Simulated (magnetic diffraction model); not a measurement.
# Neutron lines of Tm₃Si₂S₈I and the arrangement of its moments

Magnetic parts of calculated neutron powder patterns of Tm₃Si₂S₈I in the monoclinic space group C2/c, with a = 15.966 Å, b = 7.717 Å, c = 10.755 Å and β = 98.2° (a hypothetical crystal), at 2.0775 Å, for three assumed arrangements with the propagation vector (1/5, 0, 0) and up to 5.5 μ_B on Tm. Nuclear parts are left out, and so are lines whose whole intensity is under 0.2 % of the strongest nuclear line.

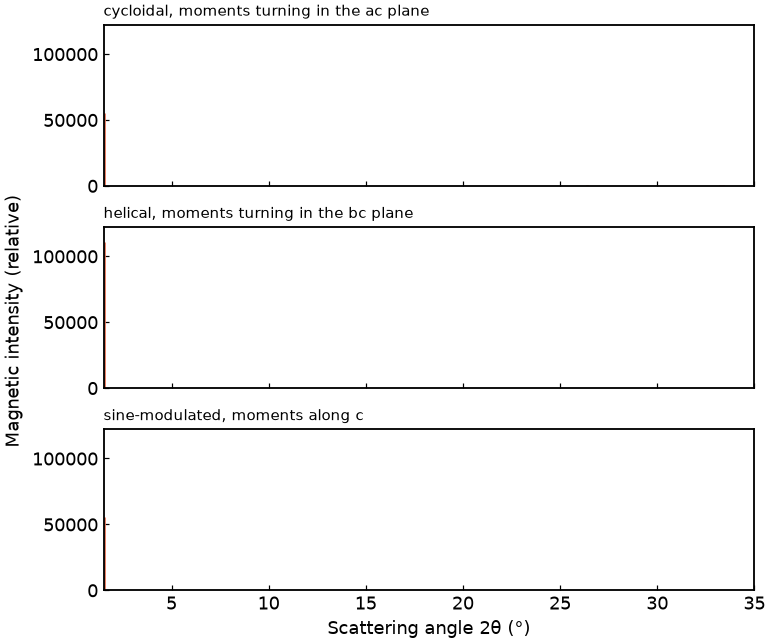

Neutrons see only the part of a moment that stands across the scattering vector. Among the plotted lines 1/5 0 0 at 1.5° differs most: 111000 for “helical, moments turning in the bc plane” and 55500 for “cycloidal, moments turning in the ac plane”. The relative strengths of the magnetic lines are therefore a guide to how the moments point.
